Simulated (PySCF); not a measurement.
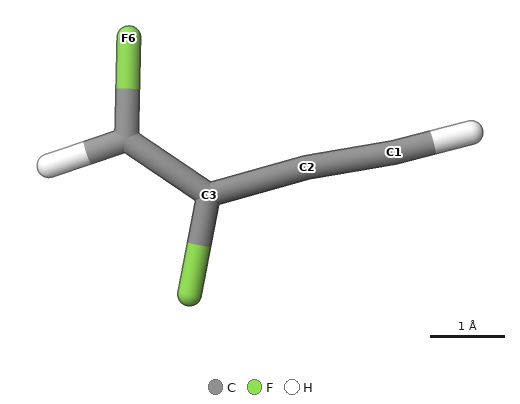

*The input geometry (stick view, seen on its broad side; atoms are numbered from 1 in the order of the input).*

# C4H2F2: NMR shielding calculation

C4H2F2, computed with GIAO PBE0/pcSseg-1 NMR shielding, non-relativistic, gas phase (PySCF 2.14.0).

The geometry comes from this level: GFN2-xTB, MD frame at 800 fs, 600 K. It belongs to a series of runs on one base structure; here: MD frame at 800 fs, 600 K. Figures and captions count atoms from 1; the log counts them from 0 in places.

**The input**
```
{"job": {"kind": "nmr", "xc": "PBE0", "basis": "pcSseg-1", "pop": false}, "charge": 0, "multiplicity": 1}
C      0.830400     1.052600     0.279300
C      0.371600    -0.021900     0.024100
C     -0.033900    -1.292600    -0.338200
F      0.856500    -2.030700    -1.069100
C     -1.252800    -1.861000    -0.275300
F     -2.315400    -1.268400     0.370500
H      1.141300     2.072200     0.481500
H     -1.578300    -2.827500    -0.734200
```

The first line tells a small driver script what to run in PySCF; the rest is the geometry in Å.

Run on 1 CPU thread, shared host.

Launched with:
```bash
OMP_NUM_THREADS=1 python <driver script> task.json out
```

**The program's output**
```
coarse grid: 7760 points
cycle   1  E = -352.6603055610  dE =  8.737e-01  |g| = 6.266e-01  |ddm| = 2.718e+00
cycle   2  E = -352.5771118513  dE =  8.319e-02  |g| = 9.447e-01  |ddm| = 1.605e+00
cycle   3  E = -352.7267917132  dE = -1.497e-01  |g| = 1.243e-01  |ddm| = 1.004e+00
cycle   4  E = -352.7290140109  dE = -2.222e-03  |g| = 8.104e-02  |ddm| = 1.384e-01
cycle   5  E = -352.7305671945  dE = -1.553e-03  |g| = 1.801e-02  |ddm| = 5.628e-02
cycle   6  E = -352.7306344662  dE = -6.727e-05  |g| = 5.532e-03  |ddm| = 1.737e-02
cycle   7  E = -352.7306407649  dE = -6.299e-06  |g| = 2.062e-03  |ddm| = 5.693e-03
final grid: 78784 points
cycle   8  E = -352.7808905900  dE = -2.199e-05  |g| = 6.421e-03  |ddm| = 4.239e-02
cycle   9  E = -352.7808762930  dE =  1.430e-05  |g| = 1.059e-02  |ddm| = 1.426e-02
cycle  10  E = -352.7808997218  dE = -2.343e-05  |g| = 9.153e-04  |ddm| = 9.112e-03
cycle  11  E = -352.7808998857  dE = -1.638e-07  |g| = 4.657e-04  |ddm| = 1.052e-03
cycle  12  E = -352.7808999349  dE = -4.927e-08  |g| = 1.596e-04  |ddm| = 4.407e-04
cycle  13  E = -352.7808999402  dE = -5.228e-09  |g| = 6.874e-05  |ddm| = 1.457e-04
cycle  14  E = -352.7808999412  dE = -1.004e-09  |g| = 9.126e-06  |ddm| = 6.128e-05
cycle  15  E = -352.7808999412  dE = -1.683e-11  |g| = 1.640e-06  |ddm| = 1.005e-05
```

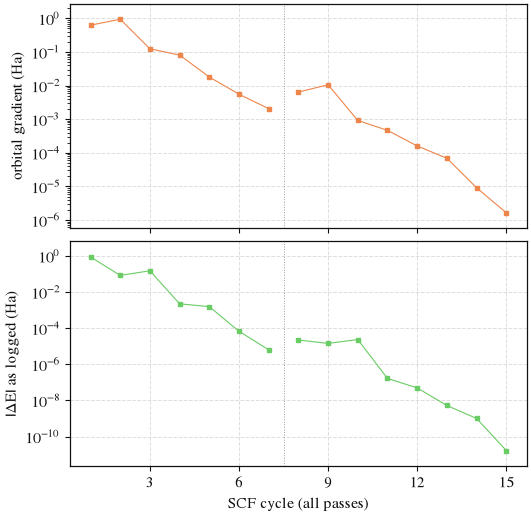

*Convergence of the self-consistent field: orbital gradient and size of the energy change against the SCF cycle. The dotted line marks the change from a coarse to the final integration grid.*

The first 7 cycles use a coarse grid, the final grid takes over at cycle 8, and the field converges after 15 cycles in all.

```
converged SCF energy = -352.7808999412

GIAO shielding tensors (ppm)
atom      isotropic    diamagn.    paramagn.     s11        s22        s33       span
  0 C       78.959     259.018    -180.059     17.841     44.307    174.729    156.887
  1 C      114.139     258.280    -144.140     15.597     23.054    303.767    288.170
  2 C       38.984     246.471    -207.487    -36.827     63.864     89.914    126.740
  3 F      335.842     472.065    -136.223    294.189    337.729    375.607     81.419
  4 C       13.703     246.614    -232.910    -73.507     36.410     78.207    151.713
  5 F      312.752     474.867    -162.115    242.221    290.518    405.517    163.296
  6 H       26.911      31.322      -4.410     23.876     24.092     32.766      8.890
  7 H       22.872      26.236      -3.364     21.051     21.287     26.278      5.227
```

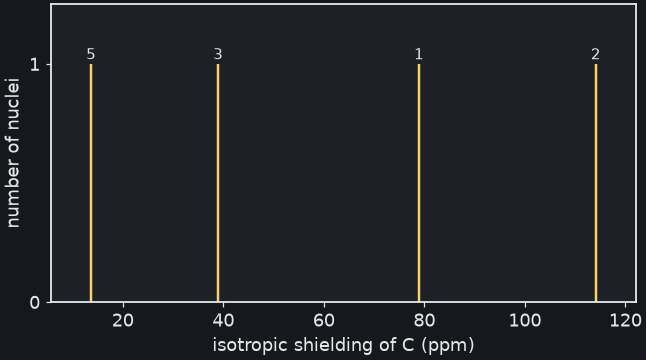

*Isotropic shieldings of the carbon nuclei in this fixed geometry, labelled by atom number; shielding grows to the right, so chemical shift grows to the left.*

The least shielded is C5 (13.7 ppm), the most shielded C2 (114.1 ppm).

**Results in brief**

| quantity | value |
| --- | --- |
| outcome | converged |
| total energy | −352.780900 hartree |
| HOMO | −7.34 eV |
| LUMO | −1.35 eV |
| dipole moment | 0.63 D |
| isotropic shielding, C | 13.7 to 114.1 ppm |
| isotropic shielding, F | 312.8 to 335.8 ppm |
| isotropic shielding, H | 22.9 to 26.9 ppm |
| wall time | 16 s |
| peak memory | 0.51 GiB |

Hardware: one thread of Intel Xeon at 2.5 GHz. The machine was shared with other jobs.
